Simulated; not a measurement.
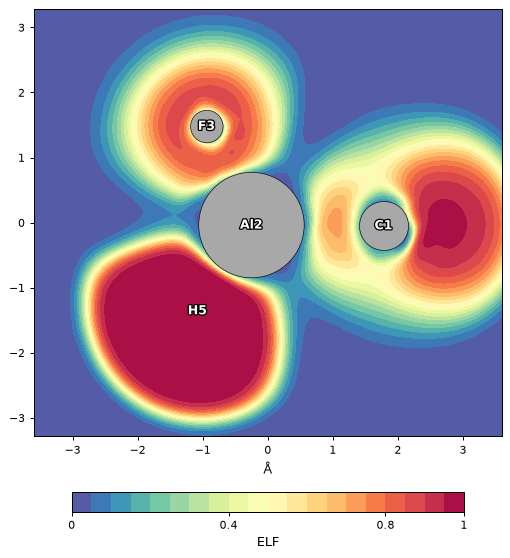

*CHAlFO (doublet). Electron localisation function on the plane of atoms C1, Al2 and F3. Grey discs cover the atomic cores.*

Geometry: B3LYP-D3(BJ)/def2-SVP.

Computed with isolated molecule in a Gaussian basis; Kohn-Sham density functional theory, functional PBE0.

Input

```
crystal:
  periodic: [false, false, false]
  atoms:
    - {symbol: C, position_ang: [-1.251834, 0.473042, -0.399023]}
    - {symbol: Al, position_ang: [-3.092946, -0.334818, -0.067159]}
    - {symbol: F, position_ang: [-4.342891, 0.440041, -0.841934]}
    - {symbol: O, position_ang: [-1.474684, -0.398208, -1.224861]}
    - {symbol: H, position_ang: [-3.283195, -1.585082, 0.842701]}
basis:
  gaussian:
    orbitals: def2-TZVPD
magnetization:
  spin_polarized: true
  initial_magnetization: 1
hamiltonian:
  xc: {name: PBE0}
output:
  forces: true
  orbitals: {seedname: orbitals}
```

Launched as:

```sh
dft run input.yaml --threads 1 --pin off --max-ram 2610MiB --events-out events.jsonl --progress --plain --runs-dir runs
```

> What does the map show?

The plane passes through C, Al, F and H nuclei.
Al–F (1.66 Å): the ELF peaks at about 0.85 in the valence shell of F, 0.6 Å from its nucleus, and is about 0.35 at the midpoint.
C–Al (2.04 Å): the ELF peaks at about 0.70 in the valence shell of C, 0.7 Å from its nucleus, and is about 0.55 at the midpoint.
Al–H (1.56 Å): the ELF climbs to about 1 towards the hydrogen.
The ELF also peaks beside C1 and F3, away from the bonds: non-bonding electrons, paired or unpaired.

Time and hardware: the run behind this (5 atoms in its input) took 9.6 s of wall time on one thread of Arm Neoverse V2. The host was shared with other jobs. The program was a development build.
